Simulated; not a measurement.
# Cr2NF2 MXene monolayer in a perpendicular field

Aim: how the Cr2NF2 MXene monolayer screens a field along its normal, and what the field does to its bands. A positive field points along +c.

Method: plane-wave DFT, PBE-D3(BJ), built-in PAW.

**1. The structure**

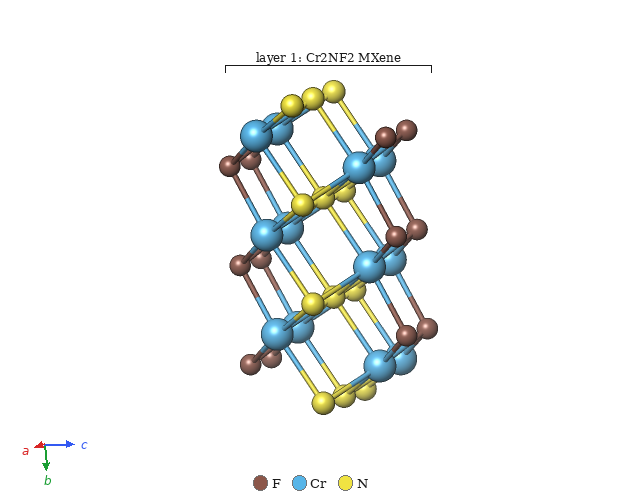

The starting structure, seen from the side, with the c axis across the page (fluorine brown, chromium blue, nitrogen yellow). 2×3×1 cells are drawn. Some periodic images of atoms are drawn too.

The cell holds 5 atoms: 2 F, 2 Cr and 1 N. Its edges and angles: a = 2.764 Å, b = 2.764 Å, c = 38.835 Å, α = 90.0°, β = 90.0°, γ = 120.0°. Vacuum lies along c.

**2. Relaxation**

The starting cell is a guess, so the in-plane lattice and the atoms are relaxed first, with the slab cut off from its images along the normal.

input.yaml reads:

```yaml
crystal:
  lattice:
    - [2.764476, 0.0, 0.0]
    - [-1.382238, 2.3941064442, 0.0]
    - [0.0, 0.0, 38.8349721284]
  atoms:
    - { symbol: F, position: [0.3333333333, 0.6666666667, 0.4493372608] }
    - { symbol: Cr, position: [0.6666666667, 0.3333333333, 0.4719122091], spin: 2.0 }
    - { symbol: "N", position: [0.0, 0.0, 0.5] }
    - { symbol: Cr, position: [0.3333333333, 0.6666666667, 0.5280877909], spin: 2.0 }
    - { symbol: F, position: [0.6666666667, 0.3333333333, 0.5506627392] }
  periodic: [true, true, false]
magnetization:
  spin_polarized: true
kpoints:
  mp_grid: { grid: [12, 12, 1] }
hamiltonian:
  xc: pbe
  dispersion: d3bj
scf:
  occupations: { method: fermi_dirac, width: 0.05 }
  convergence: { dr2_threshold: 1.0e-09 }
relax:
  f_tol: 0.004
  max_steps: 90
  cell: {}
output:
  write_potential: true
  write_density: true
  volumetric_format: npy
```

Command:

```sh
$ dft run input.yaml --threads 2 --pin off --max-ram 3072MiB --backend cpu --events-out ev --progress --plain --runs-dir out
```

The runs that follow: single point, field 0; single point, field 0.1 V/Å; single point, field -0.1 V/Å; response, atoms held. Settings of the main run: cutoff 420 eV, 18×18×1 k-mesh, smearing width 0.02585 eV, collinear spin, 1 layers, stack Cr2NF2 MXene monolayer, PAW set soft 2, starting moments 0.06 2.51 -0.07 2.51 0.06 μB.

In doubt: warnings of the run leave room for a lower electronic state (in some of the runs), so energies may not be the lowest and differences between runs may mislead.

**Question.** What will these runs give for the equivalent conductor thickness, atoms held?

The induced dipole equals that of a perfect conductor 4.95 Å thick, while the outer atoms lie 4.62 Å apart. There is no gap over 0.03 eV, with or without the field. For an open d or f shell that can be the fault of a semilocal functional without a Hubbard term. The program found another magnetic order that lies lower in at least one run, so the order shown is not the ground state.

| Quantity | Value |
| --- | --- |
| gap without field | none |
| work function, upper face | 5.19 eV |
| equivalent conductor thickness, atoms held | 4.95 Å |

The program flags that a lower electronic or magnetic state may exist in some of these runs, so differences between them are in doubt. The MXene's terminations sit over the metal atoms of its far layer; the site over carbon or nitrogen, which some compounds prefer, was not run.

Wall times in the study that this comes from, which may hold more runs than are used here (PBE-D3(BJ), spin-polarised, Cr2NF2, 5 atoms, cutoff 420 eV), all on 2 threads of Intel Xeon at 2.50GHz (Skylake/Cascade Lake), shared host:

| run | k-mesh | runs | wall time |
| --- | --- | --- | --- |
| cell relaxation | 12×12×1 | 1 | 6.1 min |
| SCF, bands and DOS | 18×18×1 | 1 | 2.1 min |
| SCF and bands | 18×18×1 | 2 | 2.1 min each |

[Logs are printed without paths, hosts, clocks, repeated set-up lines and the standing remarks that a program may print on its own settings, such as how far it seeks lower states.]

[Hosts, paths, dates, database ids (printed as entryN), source tags and the programs' standing remarks are cut or masked in the printed files.]

[Maps of the electrostatic potential energy from the program leave out the sawtooth potential of an applied field or a dipole correction, so their vacuum need not be flat; planar profiles and work functions include it.]
